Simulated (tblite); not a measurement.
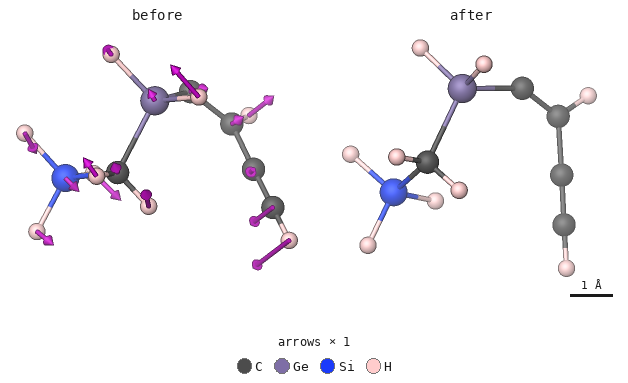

The structure of C5H9GeSi (multiplicity 2) before (left) and after (right) a relaxation, at one scale. The purple arrows give the displacements, at their true length.

Style: ball-and-stick. Shown face on.

Level of theory: GFN2-xTB geometry optimisation, gas phase in tblite 0.8.0. 

> Summarise the run.

Over 164 geometry steps the energy falls by 6.35 kcal/mol. The largest move after the best rigid fit is that of an H atom, 1.95 Å. By element the largest moves are H 1.95 Å, C 1.26 Å, Si 0.51 Å, Ge 0.35 Å. Among the contacts that change: C–Ge 1.946 → 1.891 Å, Ge–H 1.548 → 1.505 Å, C–Ge 1.952 → 1.987 Å, C–Si 1.865 → 1.896 Å. Bond angles that change, for instance: C–C–Ge 123.5° → 148.7°, C–Ge–C 110.1° → 115.1°, C–C–H 118.7° → 114.4°. Among other motions, groups turn about C–Ge by about 55°.

Cost: the GFN2-xTB geometry optimisation behind this (16 atoms in its input) took 1 s (wall time) on one thread of Arm Neoverse V2, with a peak memory of 0.18 GiB. The host was shared with other jobs, which can slow a run.
